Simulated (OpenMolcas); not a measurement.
**How methods differ on SiNH3 (SMILES N[SiH])**

SiNH3 has 5 atoms, charge 0, and is taken as a singlet. SMILES: `N[SiH]`. The shape is that of a GFN2-xTB optimisation. This is one conformer, not always the lowest.

Each level gives the vertical ionisation energy (to the doublet cation) (eV). The values are calculated.

| level | kind | program | value (eV) | less FCI/STO-3G | CPU time (all runs) |
| --- | --- | --- | --- | --- | --- |
| HF/STO-3G | Hartree–Fock | OpenMolcas | 5.31 | +0.35 | 2.8 s |
| SVWN5/STO-3G | LDA | OpenMolcas | 5.99 | +1.03 | 7.5 s |
| PBE/STO-3G | GGA | OpenMolcas | 6.03 | +1.07 | 9.3 s |
| r2SCAN/STO-3G | meta-GGA | OpenMolcas | 6.03 | +1.07 | 12 s |
| B3LYP/STO-3G | global hybrid | OpenMolcas | 6.25 | +1.29 | 10 s |
| M06-2X/STO-3G | hybrid meta-GGA | OpenMolcas | 6.18 | +1.22 | 12 s |
| CCSD(T)/STO-3G, open shells restricted | coupled cluster or CI | OpenMolcas | 4.97 | +0.01 | 4 s |
| FCI/STO-3G, open shells restricted | exact in the basis | OpenMolcas | 4.96 | 0.00 | 25 s |

FCI/STO-3G, open shells restricted is exact within its basis and frozen core, so for wave-function methods in that basis the difference is their error; functionals converge differently with the basis, so for them it is only a difference. The values span 4.96 to 6.25 eV. All rows use very small basis sets, so even the best lies far from the true value. Times are those of the runs behind each value, whatever else they computed, on shared processors: orders of magnitude only.

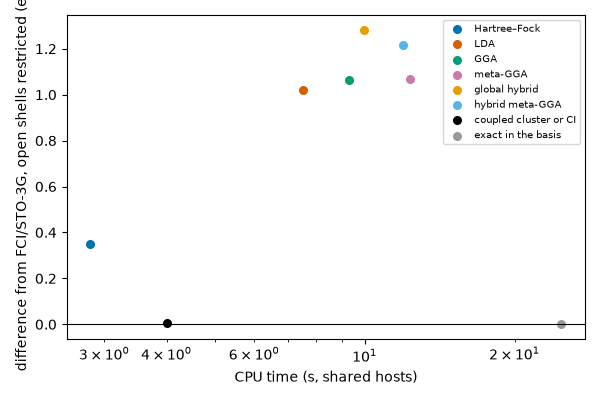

Difference from FCI/STO-3G, open shells restricted against processor time, one point a level.

Hardware used for the timed runs behind this: one thread of Arm Neoverse V2. The hosts were shared with other jobs.
